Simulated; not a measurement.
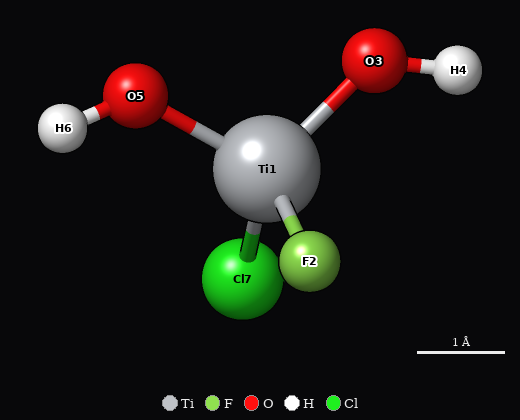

The structure as given in the input (ball-and-stick view, seen at a tilt; atoms are numbered from 1 in the order of the input). Sticks mark near contacts. Bond lengths as drawn: Cl–Ti 2.22 Å, F–Ti 1.76 Å, H–O 0.97 Å and O–Ti 1.78 Å.

# Molecular dynamics of TiH₂ClO₂F (part 1 of 4)

System: TiH₂ClO₂F.
Method: RKS PBE-D4/def2-SVP.

It belongs to a series of runs on one base structure; here: dynamics from the start. Figures and captions count atoms from 1; the log counts them from 0 in places.

### Input file
```yaml
crystal:
  periodic: [false, false, false]
  atoms:
    - { symbol: Ti, position_ang: [-0.063243, -0.117403, -0.126863] }
    - { symbol: F, position_ang: [-0.057465, -0.059022, 1.628818] }
    - { symbol: O, position_ang: [1.601228, -0.121158, -0.759307] }
    - { symbol: H, position_ang: [2.349476, -0.695029, -0.513177] }
    - { symbol: O, position_ang: [-0.885512, 1.311913, -0.798747] }
    - { symbol: H, position_ang: [-1.763793, 1.672901, -0.579344] }
    - { symbol: Cl, position_ang: [-1.125891, -1.975502, -0.70708] }
basis:
  gaussian: { orbitals: def2-SVP }
hamiltonian:
  xc: pbe
  dispersion: d4
md:
  timestep: 0.5
  n_steps: 150
  ensemble: nve
  temperature: 2000.0
  initial_velocities: maxwell_boltzmann
  seed: 318299
```

Run as:
```bash
dft run input.yaml --threads 2 --pin off --max-ram 3072MiB --backend cpu --events-out ev --progress --plain --runs-dir out
```

### Log
```
Engine: dft, aarch64-unknown-linux-gnu
Functional definition: PBE
  parameter kappa = 0.804
  parameter beta = 0.06672455060314922
  exchange = pbe_x(kappa = kappa, mu = beta*pi^2/3)
  correlation = pbe_c(beta = beta)
1125 factors; their error is unknown
mean field evaluation 1: about -42445.0661 eV, gradient 8.8e1 eV
mean field evaluation 2: about -41985.3627 eV, gradient 4.5e2 eV
mean field evaluation 4: about -42448.6811 eV, gradient 7.0e1 eV
mean field evaluation 8: about -42458.6753 eV, gradient 7.8e-1 eV
mean field evaluation 16: about -42458.6371 eV, gradient 1.3e-3 eV
mean field -42458.63705165 eV, -1560.3261321503 hartree, gradient 4.1e-5 eV, S^2 0.000000; 0 other end points of the search recorded, 0 dependent functions left out
the calculation of the forces begins
reference -42458.63715698 eV, -1560.3261360209 hartree; 33, 33 occupied and 68, 68 virtual orbitals, 1125 factors
md step     0: t =     0.00 fs  T =  2000.0 K  F+E_penalty+E_count = -42458.79772786 eV  E_kin = 1.292600 eV  conserved = -42457.50512787 eV  (30 SCF iters)
these checks for a lower state are left out or cut short: starts, cluster_reference, orbital_swaps, neighbouring_geometries, increment
1125 factors; their error is unknown
mean field -42458.61513803 eV, -1560.3253268397 hartree, gradient 1.7e-5 eV, S^2 0.000000; 0 other end points of the search recorded, 0 dependent functions left out
the calculation of the forces begins
reference -42458.61524369 eV, -1560.3253307224 hartree; 33, 33 occupied and 68, 68 virtual orbitals, 1125 factors
md step     1: t =     0.50 fs  T =  1967.1 K  F+E_penalty+E_count = -42458.77619230 eV  E_kin = 1.271342 eV  conserved = -42457.50484993 eV  (31 SCF iters, 3 dispersion substeps)
[... from here on the SCF iterations and repeated set-up lines of each step are left out, up to the last step ...]
md step     2: t =     1.00 fs  T =  1883.1 K  F+E_penalty+E_count = -42458.72006064 eV  E_kin = 1.217079 eV  conserved = -42457.50298124 eV  (31 SCF iters, 3 dispersion substeps)
md step     3: t =     1.50 fs  T =  1793.1 K  F+E_penalty+E_count = -42458.65935791 eV  E_kin = 1.158864 eV  conserved = -42457.50049348 eV  (32 SCF iters, 3 dispersion substeps)
md step     4: t =     2.00 fs  T =  1751.6 K  F+E_penalty+E_count = -42458.63161518 eV  E_kin = 1.132029 eV  conserved = -42457.49958653 eV  (31 SCF iters, 3 dispersion substeps)
md step     5: t =     2.50 fs  T =  1778.1 K  F+E_penalty+E_count = -42458.65042037 eV  E_kin = 1.149204 eV  conserved = -42457.50121648 eV  (32 SCF iters, 3 dispersion substeps)
md step     6: t =     3.00 fs  T =  1838.9 K  F+E_penalty+E_count = -42458.69224334 eV  E_kin = 1.188491 eV  conserved = -42457.50375211 eV  (31 SCF iters, 3 dispersion substeps)
md step     7: t =     3.50 fs  T =  1878.1 K  F+E_penalty+E_count = -42458.71896770 eV  E_kin = 1.213842 eV  conserved = -42457.50512565 eV  (32 SCF iters, 3 dispersion substeps)
md step     8: t =     4.00 fs  T =  1861.5 K  F+E_penalty+E_count = -42458.70797027 eV  E_kin = 1.203113 eV  conserved = -42457.50485762 eV  (32 SCF iters, 3 dispersion substeps)
md step     9: t =     4.50 fs  T =  1790.7 K  F+E_penalty+E_count = -42458.66099857 eV  E_kin = 1.157341 eV  conserved = -42457.50365747 eV  (32 SCF iters, 3 dispersion substeps)
md step    10: t =     5.00 fs  T =  1690.6 K  F+E_penalty+E_count = -42458.59498212 eV  E_kin = 1.092654 eV  conserved = -42457.50232804 eV  (32 SCF iters, 3 dispersion substeps)
md step    11: t =     5.50 fs  T =  1591.6 K  F+E_penalty+E_count = -42458.52998394 eV  E_kin = 1.028671 eV  conserved = -42457.50131313 eV  (32 SCF iters, 3 dispersion substeps)
md step    12: t =     6.00 fs  T =  1518.0 K  F+E_penalty+E_count = -42458.48182542 eV  E_kin = 0.981072 eV  conserved = -42457.50075313 eV  (31 SCF iters, 3 dispersion substeps)
md step    13: t =     6.50 fs  T =  1483.3 K  F+E_penalty+E_count = -42458.45932761 eV  E_kin = 0.958681 eV  conserved = -42457.50064619 eV  (31 SCF iters, 3 dispersion substeps)
md step    14: t =     7.00 fs  T =  1490.1 K  F+E_penalty+E_count = -42458.46399699 eV  E_kin = 0.963044 eV  conserved = -42457.50095326 eV  (31 SCF iters, 3 dispersion substeps)
md step    15: t =     7.50 fs  T =  1530.1 K  F+E_penalty+E_count = -42458.49054428 eV  E_kin = 0.988906 eV  conserved = -42457.50163781 eV  (32 SCF iters, 3 dispersion substeps)
md step    16: t =     8.00 fs  T =  1585.9 K  F+E_penalty+E_count = -42458.52762497 eV  E_kin = 1.024983 eV  conserved = -42457.50264203 eV  (31 SCF iters, 3 dispersion substeps)
md step    17: t =     8.50 fs  T =  1632.9 K  F+E_penalty+E_count = -42458.55915786 eV  E_kin = 1.055361 eV  conserved = -42457.50379695 eV  (32 SCF iters, 3 dispersion substeps)
md step    18: t =     9.00 fs  T =  1644.6 K  F+E_penalty+E_count = -42458.56755776 eV  E_kin = 1.062875 eV  conserved = -42457.50468293 eV  (32 SCF iters, 3 dispersion substeps)
md step    19: t =     9.50 fs  T =  1603.1 K  F+E_penalty+E_count = -42458.54070796 eV  E_kin = 1.036105 eV  conserved = -42457.50460281 eV  (30 SCF iters, 3 dispersion substeps)
md step    20: t =    10.00 fs  T =  1515.2 K  F+E_penalty+E_count = -42458.48230869 eV  E_kin = 0.979261 eV  conserved = -42457.50304800 eV  (32 SCF iters, 3 dispersion substeps)
md step    21: t =    10.50 fs  T =  1419.4 K  F+E_penalty+E_count = -42458.41802548 eV  E_kin = 0.917343 eV  conserved = -42457.50068245 eV  (31 SCF iters, 3 dispersion substeps)
md step    22: t =    11.00 fs  T =  1368.7 K  F+E_penalty+E_count = -42458.38408296 eV  E_kin = 0.884613 eV  conserved = -42457.49946976 eV  (31 SCF iters, 3 dispersion substeps)
md step    23: t =    11.50 fs  T =  1389.6 K  F+E_penalty+E_count = -42458.39875965 eV  E_kin = 0.898112 eV  conserved = -42457.50064785 eV  (31 SCF iters, 3 dispersion substeps)
md step    24: t =    12.00 fs  T =  1457.7 K  F+E_penalty+E_count = -42458.44517133 eV  E_kin = 0.942117 eV  conserved = -42457.50305457 eV  (32 SCF iters, 3 dispersion substeps)
md step    25: t =    12.50 fs  T =  1520.4 K  F+E_penalty+E_count = -42458.48727973 eV  E_kin = 0.982619 eV  conserved = -42457.50466023 eV  (32 SCF iters, 3 dispersion substeps)
md step    26: t =    13.00 fs  T =  1538.6 K  F+E_penalty+E_count = -42458.49911164 eV  E_kin = 0.994396 eV  conserved = -42457.50471559 eV  (32 SCF iters, 3 dispersion substeps)
md step    27: t =    13.50 fs  T =  1506.4 K  F+E_penalty+E_count = -42458.47732438 eV  E_kin = 0.973579 eV  conserved = -42457.50374543 eV  (32 SCF iters, 3 dispersion substeps)
md step    28: t =    14.00 fs  T =  1442.7 K  F+E_penalty+E_count = -42458.43492774 eV  E_kin = 0.932399 eV  conserved = -42457.50252861 eV  (32 SCF iters, 3 dispersion substeps)
md step    29: t =    14.50 fs  T =  1374.5 K  F+E_penalty+E_count = -42458.38986535 eV  E_kin = 0.888319 eV  conserved = -42457.50154623 eV  (32 SCF iters, 3 dispersion substeps)
md step    30: t =    15.00 fs  T =  1324.8 K  F+E_penalty+E_count = -42458.35720661 eV  E_kin = 0.856237 eV  conserved = -42457.50096911 eV  (30 SCF iters, 3 dispersion substeps)
md step    31: t =    15.50 fs  T =  1307.7 K  F+E_penalty+E_count = -42458.34594462 eV  E_kin = 0.845141 eV  conserved = -42457.50080338 eV  (31 SCF iters, 3 dispersion substeps)
md step    32: t =    16.00 fs  T =  1326.8 K  F+E_penalty+E_count = -42458.35852067 eV  E_kin = 0.857515 eV  conserved = -42457.50100593 eV  (31 SCF iters, 3 dispersion substeps)
md step    33: t =    16.50 fs  T =  1376.8 K  F+E_penalty+E_count = -42458.39134797 eV  E_kin = 0.889807 eV  conserved = -42457.50154088 eV  (32 SCF iters, 3 dispersion substeps)
md step    34: t =    17.00 fs  T =  1443.7 K  F+E_penalty+E_count = -42458.43546301 eV  E_kin = 0.933083 eV  conserved = -42457.50237991 eV  (32 SCF iters, 3 dispersion substeps)
md step    35: t =    17.50 fs  T =  1506.8 K  F+E_penalty+E_count = -42458.47729410 eV  E_kin = 0.973853 eV  conserved = -42457.50344160 eV  (31 SCF iters, 3 dispersion substeps)
md step    36: t =    18.00 fs  T =  1541.1 K  F+E_penalty+E_count = -42458.50047720 eV  E_kin = 0.996014 eV  conserved = -42457.50446282 eV  (31 SCF iters, 3 dispersion substeps)
md step    37: t =    18.50 fs  T =  1525.1 K  F+E_penalty+E_count = -42458.49053078 eV  E_kin = 0.985648 eV  conserved = -42457.50488328 eV  (31 SCF iters, 3 dispersion substeps)
md step    38: t =    19.00 fs  T =  1453.7 K  F+E_penalty+E_count = -42458.44357686 eV  E_kin = 0.939540 eV  conserved = -42457.50403657 eV  (31 SCF iters, 3 dispersion substeps)
md step    39: t =    19.50 fs  T =  1351.5 K  F+E_penalty+E_count = -42458.37541387 eV  E_kin = 0.873470 eV  conserved = -42457.50194354 eV  (31 SCF iters, 3 dispersion substeps)
md step    40: t =    20.00 fs  T =  1267.7 K  F+E_penalty+E_count = -42458.31937069 eV  E_kin = 0.819332 eV  conserved = -42457.50003917 eV  (31 SCF iters, 3 dispersion substeps)
md step    41: t =    20.50 fs  T =  1244.4 K  F+E_penalty+E_count = -42458.30440968 eV  E_kin = 0.804274 eV  conserved = -42457.50013544 eV  (31 SCF iters, 3 dispersion substeps)
md step    42: t =    21.00 fs  T =  1280.1 K  F+E_penalty+E_count = -42458.32951780 eV  E_kin = 0.827341 eV  conserved = -42457.50217638 eV  (32 SCF iters, 3 dispersion substeps)
md step    43: t =    21.50 fs  T =  1330.9 K  F+E_penalty+E_count = -42458.36447000 eV  E_kin = 0.860186 eV  conserved = -42457.50428432 eV  (32 SCF iters, 3 dispersion substeps)
md step    44: t =    22.00 fs  T =  1348.2 K  F+E_penalty+E_count = -42458.37634761 eV  E_kin = 0.871313 eV  conserved = -42457.50503422 eV  (32 SCF iters, 3 dispersion substeps)
md step    45: t =    22.50 fs  T =  1310.2 K  F+E_penalty+E_count = -42458.35125266 eV  E_kin = 0.846795 eV  conserved = -42457.50445747 eV  (31 SCF iters, 3 dispersion substeps)
md step    46: t =    23.00 fs  T =  1225.9 K  F+E_penalty+E_count = -42458.29559744 eV  E_kin = 0.792308 eV  conserved = -42457.50328993 eV  (32 SCF iters, 3 dispersion substeps)
md step    47: t =    23.50 fs  T =  1119.9 K  F+E_penalty+E_count = -42458.22595074 eV  E_kin = 0.723794 eV  conserved = -42457.50215631 eV  (32 SCF iters, 3 dispersion substeps)
md step    48: t =    24.00 fs  T =  1018.1 K  F+E_penalty+E_count = -42458.15937381 eV  E_kin = 0.658020 eV  conserved = -42457.50135428 eV  (32 SCF iters, 3 dispersion substeps)
md step    49: t =    24.50 fs  T =   939.7 K  F+E_penalty+E_count = -42458.10829453 eV  E_kin = 0.607340 eV  conserved = -42457.50095487 eV  (32 SCF iters, 3 dispersion substeps)
md step    50: t =    25.00 fs  T =   894.3 K  F+E_penalty+E_count = -42458.07893343 eV  E_kin = 0.577997 eV  conserved = -42457.50093688 eV  (31 SCF iters, 3 dispersion substeps)
md step    51: t =    25.50 fs  T =   882.1 K  F+E_penalty+E_count = -42458.07137958 eV  E_kin = 0.570112 eV  conserved = -42457.50126783 eV  (32 SCF iters, 3 dispersion substeps)
md step    52: t =    26.00 fs  T =   894.5 K  F+E_penalty+E_count = -42458.08006969 eV  E_kin = 0.578142 eV  conserved = -42457.50192779 eV  (33 SCF iters, 3 dispersion substeps)
md step    53: t =    26.50 fs  T =   915.1 K  F+E_penalty+E_count = -42458.09429229 eV  E_kin = 0.591417 eV  conserved = -42457.50287567 eV  (33 SCF iters, 3 dispersion substeps)
md step    54: t =    27.00 fs  T =   921.1 K  F+E_penalty+E_count = -42458.09925261 eV  E_kin = 0.595309 eV  conserved = -42457.50394348 eV  (33 SCF iters, 3 dispersion substeps)
md step    55: t =    27.50 fs  T =   889.0 K  F+E_penalty+E_count = -42458.07925080 eV  E_kin = 0.574562 eV  conserved = -42457.50468887 eV  (33 SCF iters, 3 dispersion substeps)
md step    56: t =    28.00 fs  T =   805.3 K  F+E_penalty+E_count = -42458.02485542 eV  E_kin = 0.520451 eV  conserved = -42457.50440420 eV  (33 SCF iters, 3 dispersion substeps)
md step    57: t =    28.50 fs  T =   681.5 K  F+E_penalty+E_count = -42457.94313527 eV  E_kin = 0.440465 eV  conserved = -42457.50267021 eV  (33 SCF iters, 3 dispersion substeps)
md step    58: t =    29.00 fs  T =   560.0 K  F+E_penalty+E_count = -42457.86225563 eV  E_kin = 0.361914 eV  conserved = -42457.50034174 eV  (33 SCF iters, 3 dispersion substeps)
md step    59: t =    29.50 fs  T =   492.0 K  F+E_penalty+E_count = -42457.81741395 eV  E_kin = 0.317987 eV  conserved = -42457.49942712 eV  (31 SCF iters, 3 dispersion substeps)
md step    60: t =    30.00 fs  T =   496.9 K  F+E_penalty+E_count = -42457.82205804 eV  E_kin = 0.321174 eV  conserved = -42457.50088395 eV  (33 SCF iters, 3 dispersion substeps)
md step    61: t =    30.50 fs  T =   543.8 K  F+E_penalty+E_count = -42457.85476900 eV  E_kin = 0.351480 eV  conserved = -42457.50328882 eV  (33 SCF iters, 3 dispersion substeps)
md step    62: t =    31.00 fs  T =   579.3 K  F+E_penalty+E_count = -42457.87906444 eV  E_kin = 0.374379 eV  conserved = -42457.50468556 eV  (33 SCF iters, 3 dispersion substeps)
md step    63: t =    31.50 fs  T =   568.3 K  F+E_penalty+E_count = -42457.87183039 eV  E_kin = 0.367301 eV  conserved = -42457.50452955 eV  (33 SCF iters, 3 dispersion substeps)
md step    64: t =    32.00 fs  T =   509.9 K  F+E_penalty+E_count = -42457.83297072 eV  E_kin = 0.329532 eV  conserved = -42457.50343865 eV  (33 SCF iters, 3 dispersion substeps)
md step    65: t =    32.50 fs  T =   426.1 K  F+E_penalty+E_count = -42457.77757015 eV  E_kin = 0.275394 eV  conserved = -42457.50217593 eV  (33 SCF iters, 3 dispersion substeps)
md step    66: t =    33.00 fs  T =   345.6 K  F+E_penalty+E_count = -42457.72453813 eV  E_kin = 0.223354 eV  conserved = -42457.50118381 eV  (34 SCF iters, 3 dispersion substeps)
md step    67: t =    33.50 fs  T =   292.0 K  F+E_penalty+E_count = -42457.68934025 eV  E_kin = 0.188728 eV  conserved = -42457.50061251 eV  (34 SCF iters, 3 dispersion substeps)
md step    68: t =    34.00 fs  T =   279.5 K  F+E_penalty+E_count = -42457.68112254 eV  E_kin = 0.180652 eV  conserved = -42457.50047058 eV  (33 SCF iters, 3 dispersion substeps)
md step    69: t =    34.50 fs  T =   311.8 K  F+E_penalty+E_count = -42457.70222062 eV  E_kin = 0.201487 eV  conserved = -42457.50073342 eV  (33 SCF iters, 3 dispersion substeps)
md step    70: t =    35.00 fs  T =   382.2 K  F+E_penalty+E_count = -42457.74842485 eV  E_kin = 0.247040 eV  conserved = -42457.50138476 eV  (33 SCF iters, 3 dispersion substeps)
md step    71: t =    35.50 fs  T =   474.9 K  F+E_penalty+E_count = -42457.80934806 eV  E_kin = 0.306954 eV  conserved = -42457.50239456 eV  (33 SCF iters, 3 dispersion substeps)
md step    72: t =    36.00 fs  T =   565.7 K  F+E_penalty+E_count = -42457.86925740 eV  E_kin = 0.365638 eV  conserved = -42457.50361988 eV  (33 SCF iters, 3 dispersion substeps)
md step    73: t =    36.50 fs  T =   627.0 K  F+E_penalty+E_count = -42457.90986464 eV  E_kin = 0.405222 eV  conserved = -42457.50464215 eV  (33 SCF iters, 3 dispersion substeps)
md step    74: t =    37.00 fs  T =   638.3 K  F+E_penalty+E_count = -42457.91726630 eV  E_kin = 0.412557 eV  conserved = -42457.50470945 eV  (33 SCF iters, 3 dispersion substeps)
md step    75: t =    37.50 fs  T =   603.3 K  F+E_penalty+E_count = -42457.89310318 eV  E_kin = 0.389895 eV  conserved = -42457.50320832 eV  (33 SCF iters, 3 dispersion substeps)
md step    76: t =    38.00 fs  T =   559.2 K  F+E_penalty+E_count = -42457.86216599 eV  E_kin = 0.361403 eV  conserved = -42457.50076279 eV  (33 SCF iters, 3 dispersion substeps)
md step    77: t =    38.50 fs  T =   560.0 K  F+E_penalty+E_count = -42457.86143849 eV  E_kin = 0.361953 eV  conserved = -42457.49948501 eV  (33 SCF iters, 3 dispersion substeps)
md step    78: t =    39.00 fs  T =   632.5 K  F+E_penalty+E_count = -42457.90959280 eV  E_kin = 0.408813 eV  conserved = -42457.50078015 eV  (31 SCF iters, 3 dispersion substeps)
md step    79: t =    39.50 fs  T =   749.4 K  F+E_penalty+E_count = -42457.98770658 eV  E_kin = 0.484311 eV  conserved = -42457.50339548 eV  (33 SCF iters, 3 dispersion substeps)
md step    80: t =    40.00 fs  T =   853.3 K  F+E_penalty+E_count = -42458.05656842 eV  E_kin = 0.551475 eV  conserved = -42457.50509381 eV  (33 SCF iters, 3 dispersion substeps)
md step    81: t =    40.50 fs  T =   903.1 K  F+E_penalty+E_count = -42458.08877098 eV  E_kin = 0.583696 eV  conserved = -42457.50507508 eV  (33 SCF iters, 3 dispersion substeps)
md step    82: t =    41.00 fs  T =   894.6 K  F+E_penalty+E_count = -42458.08212103 eV  E_kin = 0.578176 eV  conserved = -42457.50394497 eV  (33 SCF iters, 3 dispersion substeps)
md step    83: t =    41.50 fs  T =   850.5 K  F+E_penalty+E_count = -42458.05222856 eV  E_kin = 0.549660 eV  conserved = -42457.50256807 eV  (33 SCF iters, 3 dispersion substeps)
md step    84: t =    42.00 fs  T =   801.9 K  F+E_penalty+E_count = -42458.01974708 eV  E_kin = 0.518278 eV  conserved = -42457.50146919 eV  (33 SCF iters, 3 dispersion substeps)
md step    85: t =    42.50 fs  T =   775.1 K  F+E_penalty+E_count = -42458.00179510 eV  E_kin = 0.500956 eV  conserved = -42457.50083921 eV  (31 SCF iters, 3 dispersion substeps)
md step    86: t =    43.00 fs  T =   785.5 K  F+E_penalty+E_count = -42458.00837289 eV  E_kin = 0.507671 eV  conserved = -42457.50070140 eV  (32 SCF iters, 3 dispersion substeps)
md step    87: t =    43.50 fs  T =   836.4 K  F+E_penalty+E_count = -42458.04159612 eV  E_kin = 0.540563 eV  conserved = -42457.50103311 eV  (32 SCF iters, 3 dispersion substeps)
```

The PBE-D4/def2-SVP dynamics run behind this (7 atoms in its input) took 4.7 min of wall time on 2 threads of Arm Neoverse V2, with a peak memory of 0.14 GiB. The host was shared with other jobs. The program was a development build.
